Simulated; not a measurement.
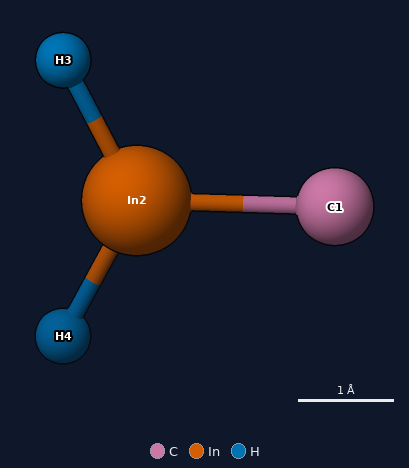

The starting structure (ball-and-stick view, seen at a tilt; atoms are numbered from 1 in the order of the input). Sticks mark near contacts. Bond lengths as drawn: C–In 2.10 Å and H–In 1.71 Å.

**CH2In: geometry relaxation**

- system: CH2In, multiplicity 2
- method: r2SCAN/def2-SVP, UKS, core potentials def2-SVP

Figures and captions count atoms from 1; the log counts them from 0 in places.

### Input file
```yaml
crystal:
  periodic: [false, false, false]
  atoms:
    - symbol: C
      position_ang: [-0.070400, -0.723400, 0.005900]
    - symbol: In
      position_ang: [0.131900, 1.363900, -0.010600]
    - symbol: H
      position_ang: [0.673500, 2.081500, -1.468800]
    - symbol: H
      position_ang: [-0.259400, 2.195500, 1.435000]
basis:
  gaussian:
    orbitals: def2-SVP
magnetization:
  spin_polarized: true
  initial_magnetization: 1
hamiltonian:
  xc: {name: r2SCAN}
relax: {}
```

Hardware: 1 thread of Arm Neoverse V2, 112 GiB of memory available, shared host.

Run as:
```bash
dft run job.yaml --threads 1 --pin off --max-ram 3480MiB --events-out events.jsonl --progress --plain --runs-dir runs
```

### The program's output
```
The last accepted step is kept in runs//last_step.txt (removed where the run ends without a failure and the disk answers)
Functional definition: r2SCAN
  name "r2SCAN"
  parameter k0 = 0.174
  parameter k1 = 0.065
  parameter a1 = 4.9479
  exchange = r2scan_x(k0 = k0, k1 = k1, a1 = a1)
  correlation = r2scan_c
590 factors; their error is unknown
mean field evaluation 1: about -6235.3467 eV, gradient 1.3e1 eV
mean field evaluation 2: about -6233.5553 eV, gradient 2.0e1 eV
mean field evaluation 4: about -6236.4952 eV, gradient 1.2e0 eV
mean field evaluation 8: about -6236.4929 eV, gradient 2.0e-2 eV
mean field evaluation 16: about -6236.7775 eV, gradient 1.3e0 eV
mean field evaluation 32: about -6236.8976 eV, gradient 1.2e-5 eV
mean field evaluation 64: about -6236.7350 eV, gradient 1.5e0 eV
mean field -6236.89762432 eV, -229.2017601728 hartree, gradient 7.0e-7 eV, S^2 1.504977; 7 other end points of the search recorded, 0 dependent functions left out
the calculation of the forces begins
reference -6236.89764156 eV, -229.2017608064 hartree; 15, 14 occupied and 35, 36 virtual orbitals, 590 factors
relax step   1: F+E_penalty+E_count = -6236.89762432 eV  Δ(F+E_penalty+E_count) = +0.000e0 eV  max|allowed force component| = 9.329e-1 eV/Å  Δτ_max = 0.0000 Å  (284 SCF iters, accepted)
these checks for a lower state are left out or cut short: starts, cluster_reference, orbital_swaps, neighbouring_geometries, increment
590 factors; their error is unknown
mean field evaluation 96: about -6236.9335 eV, gradient 2.5e-5 eV
mean field -6236.93345001 eV, -229.2030767424 hartree, gradient 8.3e-6 eV, S^2 1.484443; 1 other end points of the search recorded, 0 dependent functions left out
the calculation of the forces begins
reference -6236.93346724 eV, -229.2030773758 hartree; 15, 14 occupied and 35, 36 virtual orbitals, 590 factors
relax step   2: F+E_penalty+E_count = -6236.93345001 eV  Δ(F+E_penalty+E_count) = -3.583e-2 eV  max|allowed force component| = 1.574e-1 eV/Å  Δτ_max = 0.0726 Å  (129 SCF iters, accepted)
these checks for a lower state are left out or cut short: starts, cluster_reference, orbital_swaps, neighbouring_geometries, increment
590 factors; their error is unknown
mean field evaluation 128: about -6236.9342 eV, gradient 5.7e-2 eV
mean field -6236.93461963 eV, -229.2031197254 hartree, gradient 4.9e-6 eV, S^2 1.486853; 1 other end points of the search recorded, 0 dependent functions left out
the calculation of the forces begins
reference -6236.93463690 eV, -229.2031203601 hartree; 15, 14 occupied and 35, 36 virtual orbitals, 590 factors
relax step   3: F+E_penalty+E_count = -6236.93461963 eV  Δ(F+E_penalty+E_count) = -1.170e-3 eV  max|allowed force component| = 2.303e-2 eV/Å  Δτ_max = 0.0128 Å  (127 SCF iters, accepted)
these checks for a lower state are left out or cut short: starts, cluster_reference, orbital_swaps, neighbouring_geometries, increment
590 factors; their error is unknown
mean field -6236.93464950 eV, -229.2031208231 hartree, gradient 1.0e-5 eV, S^2 1.487382; 1 other end points of the search recorded, 0 dependent functions left out
the calculation of the forces begins
reference -6236.93466678 eV, -229.2031214580 hartree; 15, 14 occupied and 35, 36 virtual orbitals, 590 factors
relax step   4: F+E_penalty+E_count = -6236.93464950 eV  Δ(F+E_penalty+E_count) = -2.987e-5 eV  max|allowed force component| = 4.483e-4 eV/Å  Δτ_max = 0.0025 Å  (105 SCF iters, accepted)
590 factors; their error is unknown
mean field evaluation 160: about -6236.0744 eV, gradient 7.0e0 eV
```

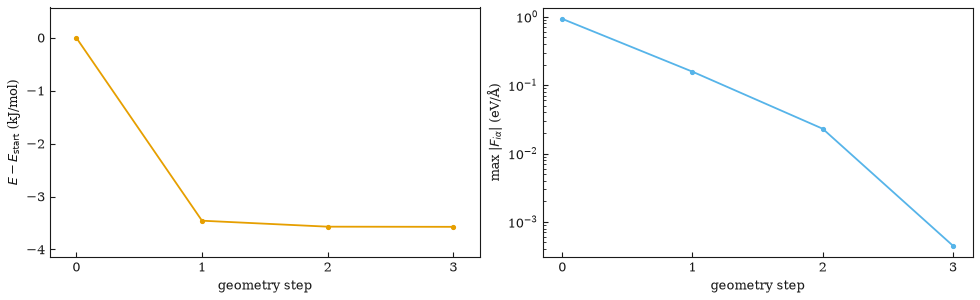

Progress of the relaxation, step by step (the first geometry is step 0 here and step 1 in the log).

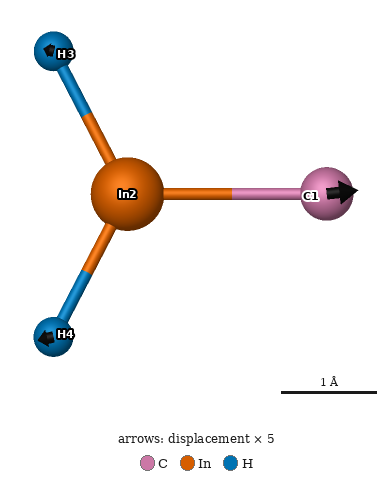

The starting structure with the displacements as black arrows, magnified 5 times (ball-and-stick view, seen at a tilt). The two geometries are laid on each other by the best rigid fit. Over 3 geometry steps the energy falls by 3.57 kJ/mol. Largest force component: 0.93 eV/Å at the start, 0.00045 eV/Å at the end. The largest move after the best rigid fit is that of C1, 0.067 Å. Largest moves by element: C 0.067 Å, H 0.035 Å, In 0.012 Å. Among the contacts that change: C1–In2 2.097 → 2.174 Å, In2–H3 1.713 → 1.729 Å. (Atoms are counted from 1 in the order of the input.)

```
mean field -6236.93464950 eV, -229.2031208231 hartree, gradient 1.0e-5 eV, S^2 1.487382; 7 other end points of the search recorded, 0 dependent functions left out
the calculation of the forces begins
reference -6236.93466678 eV, -229.2031214580 hartree; 15, 14 occupied and 35, 36 virtual orbitals, 590 factors
Total energy: -6236.93466678 eV, -229.2031214580 hartree
Atom 0 at    -0.074466    -0.790109    -0.000964 Å, force     0.000074     0.000240    -0.000158 eV/Å
Atom 1 at     0.131064     1.374609    -0.004888 Å, force    -0.000161    -0.000161     0.000448 eV/Å
Atom 2 at     0.677415     2.103391    -1.474504 Å, force     0.000112    -0.000089    -0.000369 eV/Å
Atom 3 at    -0.258413     2.229610     1.441856 Å, force    -0.000024     0.000009     0.000078 eV/Å
Dipole moment:     0.033857     0.321517    -0.010832 e Å
```

### Trajectory as extended XYZ (Å, eV, eV/Å), 4 frames, from step=1 to step=4
```
4
Properties=species:S:1:pos:R:3:forces:R:3 step=1 energy=-6236.89762
C    -0.0704   -0.7234    0.0059   -0.0874  -0.9329  -0.0019
In    0.1319    1.3639   -0.0106    0.0562   0.7230   0.0370
H     0.6735    2.0815   -1.4688    0.0535   0.1026  -0.1349
H    -0.2594    2.1955    1.4350   -0.0223   0.1072   0.0997
4
Properties=species:S:1:pos:R:3:forces:R:3 step=2 energy=-6236.93345
C    -0.0759   -0.7957    0.0018   -0.0065  -0.0779  -0.0028
In    0.1302    1.3596   -0.0065    0.0134   0.1574   0.0046
H     0.6762    2.1163   -1.4671   -0.0104  -0.0404   0.0202
H    -0.2549    2.2373    1.4332    0.0035  -0.0392  -0.0220
4
Properties=species:S:1:pos:R:3:forces:R:3 step=3 energy=-6236.93462
C    -0.0748   -0.7913   -0.0003   -0.0006  -0.0088  -0.0008
In    0.1310    1.3723   -0.0053    0.0017   0.0230   0.0015
H     0.6773    2.1057   -1.4735   -0.0021  -0.0073   0.0043
H    -0.2579    2.2308    1.4406    0.0010  -0.0070  -0.0050
4
Properties=species:S:1:pos:R:3:forces:R:3 step=4 energy=-6236.93465
C    -0.0745   -0.7901   -0.0010    0.0001   0.0002  -0.0002
In    0.1311    1.3746   -0.0049   -0.0002  -0.0002   0.0004
H     0.6774    2.1034   -1.4745    0.0001  -0.0001  -0.0004
H    -0.2584    2.2296    1.4419    0.0000   0.0000   0.0001
```

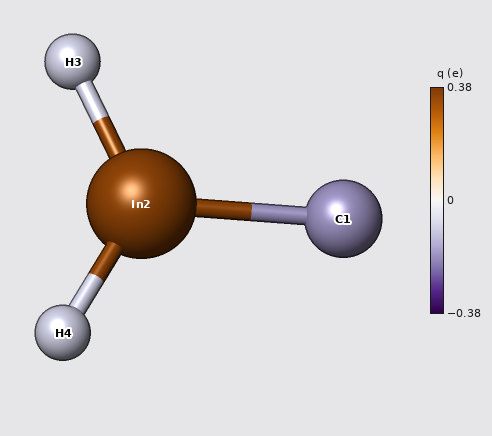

Mulliken charges, as the colour of each atom (ball-and-stick view, seen at a tilt; atoms are numbered from 1 in the order of the input). By element: C −0.18, In +0.36 and H −0.09 e.

### Summary

```csv
quantity,value
outcome,converged
total energy,−229.203121 hartree
basis functions,50
largest force,0.001 eV/Å
⟨S²⟩,1.487
SCF solution under orbital rotations,stable
dipole moment,1.55 D
wall time,82 s
peak memory,0.16 GiB
```

### Notes

⟨S²⟩ is 1.49 against 0.75 for a pure state: the solution is spin-contaminated.
